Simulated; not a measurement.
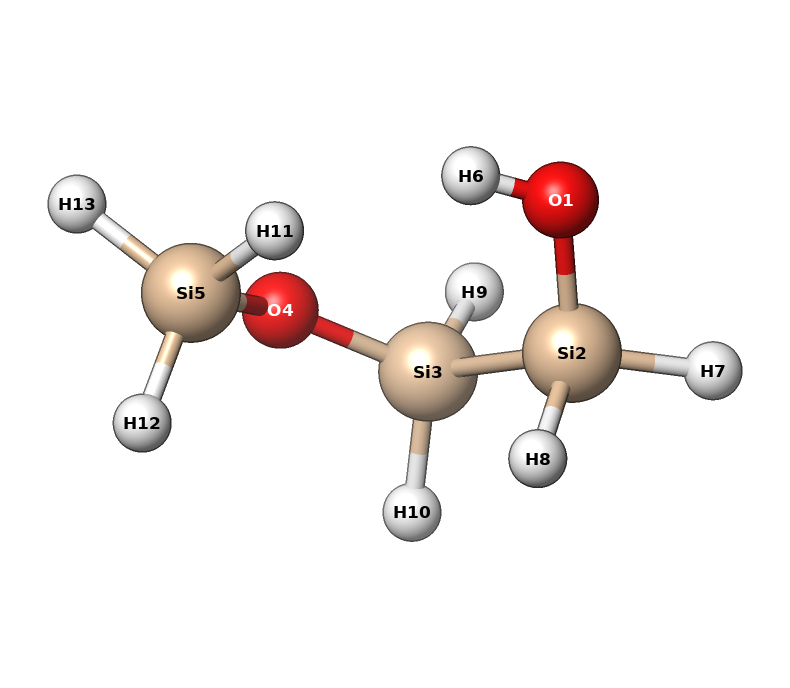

Numbered structure. Computed geometry: PBE-D4/def2-SVP optimisation. No frequency run is at hand to confirm it as a minimum.

What are the angles O1–Si2–Si3, O1–Si2–H7, O1–Si2–H8, Si2–O1–H6, Si2–Si3–O4, Si2–Si3–H9, Si3–Si2–H7, Si3–Si2–H8, O4–Si3–H9, O4–Si5–H11, O4–Si5–H12, O4–Si5–H13?

| angle | degrees |
| --- | --- |
| O1–Si2–Si3 | 109.5 |
| O1–Si2–H7 | 106.4 |
| O1–Si2–H8 | 112.3 |
| Si2–O1–H6 | 113.1 |
| Si2–Si3–O4 | 107.8 |
| Si2–Si3–H9 | 112.0 |
| Si3–Si2–H7 | 111.6 |
| Si3–Si2–H8 | 108.8 |
| O4–Si3–H9 | 107.0 |
| O4–Si5–H11 | 109.4 |
| O4–Si5–H12 | 111.7 |
| O4–Si5–H13 | 108.9 |

Run time: the calculation behind this (13 atoms in its input) took 19 s of wall time on 4 threads of Arm Neoverse V1. The host was shared with other jobs. The program was a development build.
